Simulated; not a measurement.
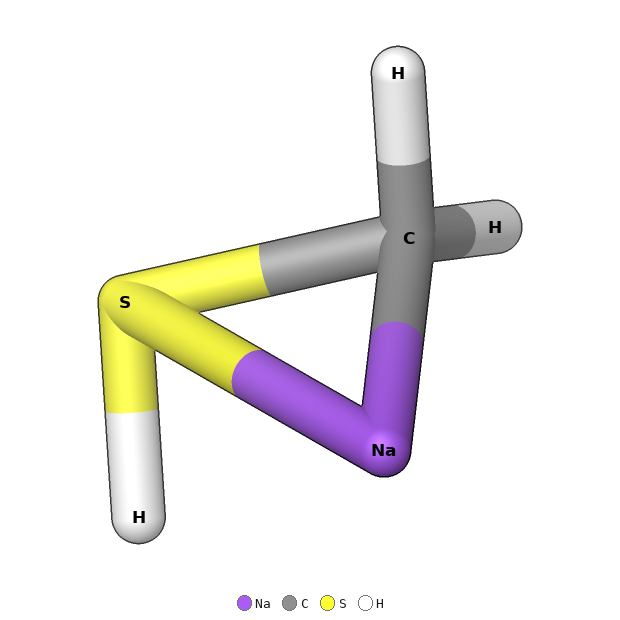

The computed structure is the end point of a PBE0-D4/def2-TZVP optimisation. No frequency run is at hand to confirm it as a minimum. Method: RKS PBE0-D4/def2-TZVPP.

### Give the LUMO energy (Kohn–Sham orbital) at this level.

−1.42 eV.

### Estimate the HOMO energy (Kohn–Sham orbital).

−4.39 eV.

Run time: the PBE0-D4/def2-TZVPP run behind this (6 atoms in its input) took 2 s of wall time on 2 threads of Arm Neoverse V1. The host was shared with other jobs. The program was a development build.
